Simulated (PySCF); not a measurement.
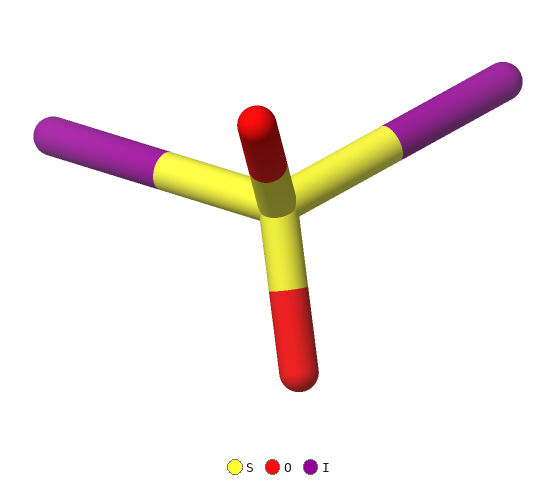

A stick model of a molecule.

Give the formula.

SI₂O₂, 5 atoms: 1 sulfur, 2 iodine and 2 oxygen.

Count the bonded pairs by element.

2 O–S, 2 I–S.

The parts below concern this one geometry. Atoms keep their numbers from picture to picture. The geometry was computed by an optimisation with PBE0/def2-SVP with core potentials.

## Symmetry

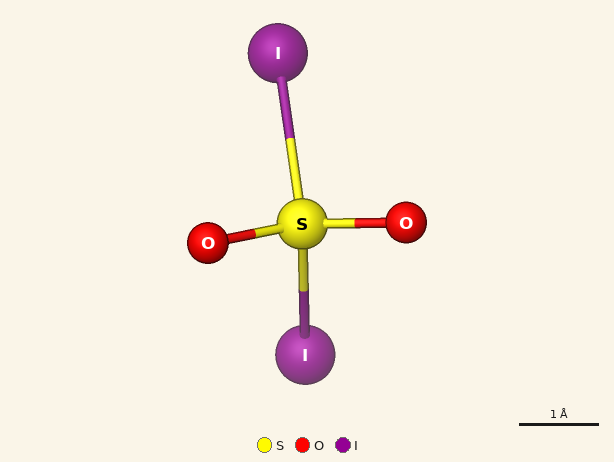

Depth is shown by fading: the farther an atom, the more it takes the colour of the background. Masses are those of the most abundant isotopes; constants are for the rigid equilibrium geometry.

Classify the rotor and give the rotational constants (GHz).

An asymmetric top (C2v): A = 2.07, B = 0.496, C = 0.435 GHz. Ray's parameter κ is −0.93, close to the prolate limit.

## Charges

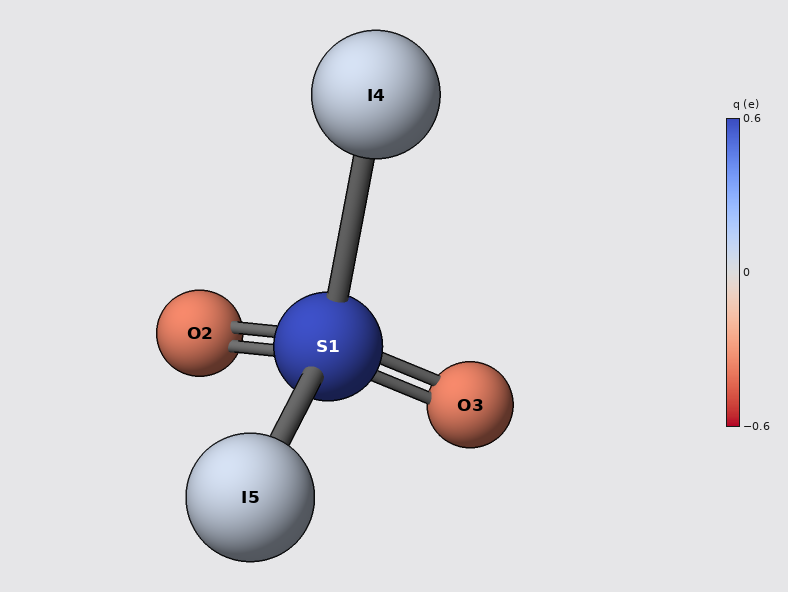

Atoms are coloured by their Mulliken charges. Level of theory: RKS-based PBE0, S def2-SVP, O def2-SVP, I def2-SVP with ECP28; scalar-relativistic core potentials; density fitting (PySCF 2.14.0).

List the Mulliken charges.

```csv
atom,value (e)
S1,0.59
O2,−0.36
O3,−0.36
I4,0.06
I5,0.06
```

## Electronic properties

Level of theory: RKS-based PBE0, S def2-SVP, O def2-SVP, I def2-SVP with ECP28; scalar-relativistic core potentials; density fitting (PySCF 2.14.0).

Computed properties:

- dipole moment: 2.32 D
- HOMO energy (Kohn–Sham orbital): −8.15 eV
- LUMO energy (Kohn–Sham orbital): −4.68 eV
- HOMO–LUMO gap: 3.47 eV
- mean static polarisability: 83.9 bohr³
- ideal-gas entropy at 298 K (rigid rotor, harmonic): 359.7 J/(mol K)
- harmonic zero-point energy: 27.1 kJ/mol

## Vibrations

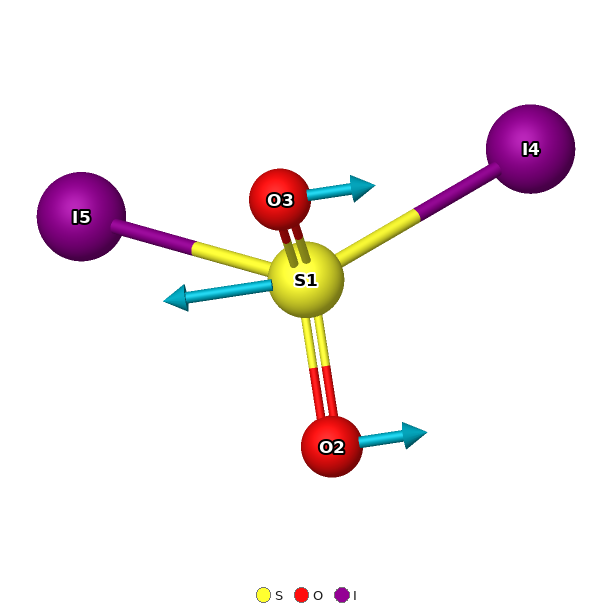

The arrows show one normal mode. Harmonic vibrations computed with RKS-based PBE0, S def2-SVP, O def2-SVP, I def2-SVP with ECP28; scalar-relativistic core potentials; density fitting (PySCF 2.14.0) at a stationary point of the same level.

Estimate its harmonic wavenumber.

481 cm⁻¹, infrared intensity 280 km/mol; it is mode 6 of 9 counted from the lowest.

Mulliken values depend strongly on the basis set and can even reverse the polarity of a bond.

The PySCF run behind this (5 atoms in its input) took 42 s on 4 threads (processor not recorded).
